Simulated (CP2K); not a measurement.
# CH2AlN (SMILES N#[C][AlH2]): BLYP-D3(BJ)/DZVP-MOLOPT-SR-GTH (core potential)

What is the vertical ionisation energy of CH2AlN at BLYP-D3(BJ)/DZVP-MOLOPT-SR-GTH (core potential)? 

Program for the calculation: CP2K 2026.2.

2 further runs of the same task are left out: 2 set aside as unsound or not needed. Runs told in other sessions of the task aren't counted.

### Step 1. The molecule

CH2AlN: 5 atoms, total charge 0, spin state singlet. SMILES: `N#[C][AlH2]`. The coordinates come from a PBE0-D4/def2-TZVP relaxation.

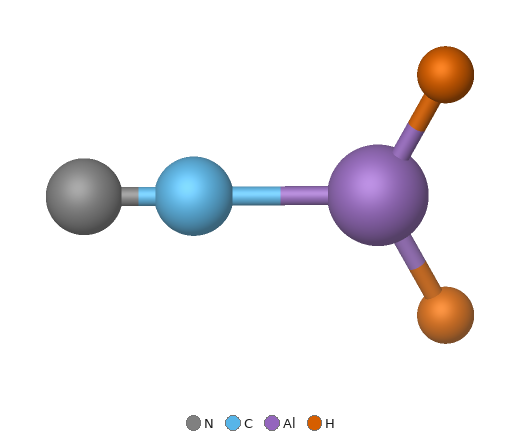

The structure, seen from a chosen angle (nitrogen grey, carbon blue, aluminium purple, hydrogen orange).

### Step 2. The energy at BLYP-D3(BJ)/DZVP-MOLOPT-SR-GTH (core potential)

Input file job.inp:

```
&GLOBAL
  PROJECT_NAME job
  RUN_TYPE ENERGY
  PRINT_LEVEL MEDIUM
&END GLOBAL

&FORCE_EVAL
  METHOD QS
  &DFT
    BASIS_SET_FILE_NAME BASIS_MOLOPT
    POTENTIAL_FILE_NAME GTH_POTENTIALS
    # Quickstep
    &QS
      METHOD GPW
      EPS_DEFAULT 1.0E-10
    &END QS
    &MGRID
      CUTOFF 400
      REL_CUTOFF 50
      NGRIDS 4
    &END MGRID
    &POISSON
      PERIODIC NONE
      POISSON_SOLVER MULTIPOLE
    &END POISSON
    &SCF
      SCF_GUESS ATOMIC
      EPS_SCF 1.0E-06
      MAX_SCF 150
      ADDED_MOS 10
      &DIAGONALIZATION
        ALGORITHM STANDARD
      &END DIAGONALIZATION
      &MIXING
        METHOD PULAY_MIXING
        ALPHA 0.3
        NBUFFER 8
      &END MIXING
    &END SCF
    &XC
      &XC_FUNCTIONAL BLYP
      &END XC_FUNCTIONAL
      &VDW_POTENTIAL
        POTENTIAL_TYPE PAIR_POTENTIAL
        &PAIR_POTENTIAL
          TYPE DFTD3(BJ)
          PARAMETER_FILE_NAME dftd3.dat
          REFERENCE_FUNCTIONAL BLYP
          R_CUTOFF 15
        &END PAIR_POTENTIAL
      &END VDW_POTENTIAL
    &END XC
    # extra output
    &PRINT
      &MOMENTS
        PERIODIC F
        REFERENCE COM
        MAX_MOMENT 1
      &END MOMENTS
      &MO ON
        ENERGIES T
        OCCUPATION_NUMBERS T
        NDIGITS 6
        &EACH
          QS_SCF 0
        &END EACH
        ADD_LAST NUMERIC
      &END MO
      &HIRSHFELD OFF
      &END HIRSHFELD
    &END PRINT
  &END DFT
  # structure
  &SUBSYS
    &CELL
      ABC 10 10.2 9.5
      PERIODIC NONE
    &END CELL
    &COORD
      N      1.382300    -1.346000     1.394200
      C      0.714200    -0.698000     0.711800
      Al    -0.407200     0.390000    -0.434600
      H     -1.629700    -0.322900    -1.120200
      H     -0.009700     1.903200    -0.592600
    &END COORD
    &TOPOLOGY
      &CENTER_COORDINATES
      &END CENTER_COORDINATES
    &END TOPOLOGY
    &KIND N
      BASIS_SET DZVP-MOLOPT-SR-GTH-q5
      POTENTIAL GTH-BLYP-q5
    &END KIND
    &KIND C
      BASIS_SET DZVP-MOLOPT-SR-GTH-q4
      POTENTIAL GTH-BLYP-q4
    &END KIND
    &KIND Al
      BASIS_SET DZVP-MOLOPT-SR-GTH-q3
      POTENTIAL GTH-BLYP-q3
    &END KIND
    &KIND H
      BASIS_SET DZVP-MOLOPT-SR-GTH-q1
      POTENTIAL GTH-BLYP-q1
    &END KIND
  &END SUBSYS
&END FORCE_EVAL
```

Command:

```console
OMP_NUM_THREADS=1 cp2k.psmp -i job.inp -o job.out
```

Standard output:

```text
CP2K| version string:                                       CP2K version 2026.2
[...]
 GLOBAL| Method name                                                        CP2K
[...]
 GLOBAL| Run type                                                         ENERGY
[...]
 DFT| Spin restricted Kohn-Sham (RKS) calculation                            RKS
 DFT| Multiplicity                                                             1
[...]
 DFT| Charge                                                                   0
[...]
 FUNCTIONAL| BECKE88:
 FUNCTIONAL| LYP:
[...]
 QS| Method:                                                                 GPW
[...]
 QS| Density cutoff [a.u.]:                                                200.0
[...]
 QS| Relative density cutoff [a.u.]:                                        25.0
[...]
                             - Atoms:                                          5
[...]
                             - Spherical basis functions:                     49
[...]
 Number of electrons:                                                         14
[...]
     1 NoMix/Diag. 0.30E+00    2.9     0.98844033       -18.1713391190 -1.82E+01
[...]
    14 Pulay/Diag. 0.30E+00    3.6     0.00000045       -18.7676681253 -3.24E-06
  *** SCF run converged in    14 steps ***
[...]
  Overlap energy of the core charge distribution:               0.00000689214505
  Self energy of the core charge distribution:                -46.74523719751583
  Core Hamiltonian energy:                                     13.41541056077461
  Hartree energy:                                              20.14084698835742
  Exchange-correlation energy:                                 -5.57287575681995
  Dispersion energy:                                           -0.00581961219496
  Total energy:                                               -18.76766812525365
[...]
                     Mulliken Population Analysis
 #  Atom  Element  Kind  Atomic population                           Net charge
       1     N        1          5.456021                             -0.456021
       2     C        2          3.779271                              0.220729
       3     Al       3          2.878747                              0.121253
       4     H        4          0.943064                              0.056936
       5     H        4          0.942897                              0.057103
 # Total charge                             14.000000                  0.000000
[...]
  Dipole moment [Debye]
    X= -0.2001824E+01 Y=  0.1940903E+01 Z= -0.2057908E+01  Total=      3.4654568
 ENERGY| Total FORCE_EVAL ( QS ) energy [hartree]            -18.767668125253646
[...]
```

Run time: 54 s. Hardware: 1 thread of Intel Xeon Platinum 8175M at 2.50GHz (Skylake/Cascade Lake), shared host; peak memory 1.4 GiB.

### Step 3. The doublet cation

Input file gas.inp:

```
&FORCE_EVAL
  METHOD Quickstep
  &DFT
    BASIS_SET_FILE_NAME BASIS_MOLOPT
    POTENTIAL_FILE_NAME GTH_POTENTIALS
    CHARGE 1
    MULTIPLICITY 2
    LSD T
    # Quickstep
    &QS
      METHOD GPW
      EPS_DEFAULT 1.0E-10
    &END QS
    &MGRID
      CUTOFF 400
      REL_CUTOFF 50
      NGRIDS 4
    &END MGRID
    # isolated system
    &POISSON
      PERIODIC NONE
      POISSON_SOLVER MULTIPOLE
    &END POISSON
    &SCF
      SCF_GUESS ATOMIC
      EPS_SCF 1.0E-06
      MAX_SCF 50
      &OT ON
        MINIMIZER DIIS
        PRECONDITIONER FULL_ALL
      &END OT
      &OUTER_SCF
        EPS_SCF 1.0E-06
        MAX_SCF 10
      &END OUTER_SCF
    &END SCF
    &XC
      &XC_FUNCTIONAL BLYP
      &END XC_FUNCTIONAL
      &VDW_POTENTIAL
        POTENTIAL_TYPE PAIR_POTENTIAL
        &PAIR_POTENTIAL
          TYPE DFTD3(BJ)
          PARAMETER_FILE_NAME dftd3.dat
          REFERENCE_FUNCTIONAL BLYP
          R_CUTOFF 15
        &END PAIR_POTENTIAL
      &END VDW_POTENTIAL
    &END XC
    &PRINT
      &MOMENTS
        PERIODIC F
        REFERENCE COM
        MAX_MOMENT 1
      &END MOMENTS
      &MO_CUBES
        NLUMO 3
        NHOMO -1
        WRITE_CUBE F
      &END MO_CUBES
      &HIRSHFELD OFF
      &END HIRSHFELD
    &END PRINT
  &END DFT
  # structure
  &SUBSYS
    &CELL
      ABC [angstrom] 10 10.2 9.5
      PERIODIC NONE
    &END CELL
    &COORD
      N      1.382300    -1.346000     1.394200
      C      0.714200    -0.698000     0.711800
      Al    -0.407200     0.390000    -0.434600
      H     -1.629700    -0.322900    -1.120200
      H     -0.009700     1.903200    -0.592600
    &END COORD
    &TOPOLOGY
      &CENTER_COORDINATES
      &END CENTER_COORDINATES
    &END TOPOLOGY
    &KIND N
      BASIS_SET DZVP-MOLOPT-SR-GTH-q5
      POTENTIAL GTH-BLYP-q5
    &END KIND
    &KIND C
      BASIS_SET DZVP-MOLOPT-SR-GTH-q4
      POTENTIAL GTH-BLYP-q4
    &END KIND
    &KIND Al
      BASIS_SET DZVP-MOLOPT-SR-GTH-q3
      POTENTIAL GTH-BLYP-q3
    &END KIND
    &KIND H
      BASIS_SET DZVP-MOLOPT-SR-GTH-q1
      POTENTIAL GTH-BLYP-q1
    &END KIND
  &END SUBSYS
&END FORCE_EVAL

&GLOBAL
  PROJECT_NAME gas
  RUN_TYPE ENERGY
  PRINT_LEVEL MEDIUM
&END GLOBAL
```

Command:

```console
OMP_NUM_THREADS=1 cp2k.psmp -i gas.inp -o gas.out
```

Standard output, cut to the lines that bear on the results:

```text
CP2K| version string:                                       CP2K version 2026.2
[...]
 GLOBAL| Method name                                                        CP2K
[...]
 GLOBAL| Run type                                                         ENERGY
[...]
 DFT| Spin unrestricted (spin-polarized) Kohn-Sham calculation               UKS
 DFT| Multiplicity                                                             2
[...]
 DFT| Charge                                                                   1
[...]
 FUNCTIONAL| BECKE88:
 FUNCTIONAL| LYP:
[...]
 QS| Method:                                                                 GPW
[...]
 QS| Density cutoff [a.u.]:                                                200.0
[...]
 QS| Relative density cutoff [a.u.]:                                        25.0
[...]
                             - Atoms:                                          5
[...]
                             - Spherical basis functions:                     49
[...]
 Number of electrons:                                                          7
[...]
     1 OT DIIS     0.15E+00    6.0     0.13761779       -17.2397293558 -1.72E+01
[...]
    20 OT DIIS     0.15E+00    6.4     0.00000051       -18.3671076245 -8.96E-10
  *** SCF run converged in    20 steps ***
[...]
  Overlap energy of the core charge distribution:               0.00000689214505
  Self energy of the core charge distribution:                -46.74523719751583
  Core Hamiltonian energy:                                     13.12414409717194
  Hartree energy:                                              20.52075605870975
  Exchange-correlation energy:                                 -5.26095786282996
  Dispersion energy:                                           -0.00581961219496
  Total energy:                                               -18.36710762451400
[...]
                     Mulliken Population Analysis
 #  Atom  Element  Kind  Atomic population (alpha,beta) Net charge  Spin moment
       1     N        1         2.725024     2.447833    -0.172857     0.277192
       2     C        2         1.921366     1.796089     0.282544     0.125277
       3     Al       3         1.243949     1.125663     0.630388     0.118287
[...]
  Dipole moment [Debye]
    X= -0.3370018E+01 Y=  0.3255858E+01 Z= -0.3450308E+01  Total=      5.8191291
[...]
 HOMO - LUMO gap [eV] :    0.417462
 ENERGY| Total FORCE_EVAL ( QS ) energy [hartree]            -18.367107624514002
[...]
```

It took 12 min on 1 thread of Intel Xeon Platinum 8175M at 2.50GHz (Skylake/Cascade Lake), shared host; peak memory 1.1 GiB.

### Step 4. Results

Level: BLYP-D3(BJ)/DZVP-MOLOPT-SR-GTH (core potential).

| quantity | value |
| --- | --- |
| singlet CH2AlN: total energy | -18.76767 Eh |
| singlet CH2AlN: dipole moment | 3.47 D |
| singlet CH2AlN: HOMO energy | -7.70 eV |
| singlet CH2AlN: LUMO energy | -3.00 eV |
| singlet CH2AlN: HOMO–LUMO gap | 4.70 eV |
| singlet CH2AlN: dispersion energy | -15.28 kJ/mol |
| doublet cation: total energy | -18.36711 Eh |
| doublet cation: HOMO energy (highest over α and β) | -14.52 eV |
| doublet cation: LUMO energy (lowest over α and β) | -14.11 eV |
| doublet cation: dispersion energy | -15.28 kJ/mol |
| doublet cation: ⟨S²⟩ | 0.758 |
| vertical ionisation energy (to the doublet cation) | 10.900 eV |

In words: Removing an electron at fixed nuclei costs 10.90 eV (251 kcal/mol). −ε(HOMO) before ionisation, 7.70 eV, is 3.20 eV below this ionisation energy.
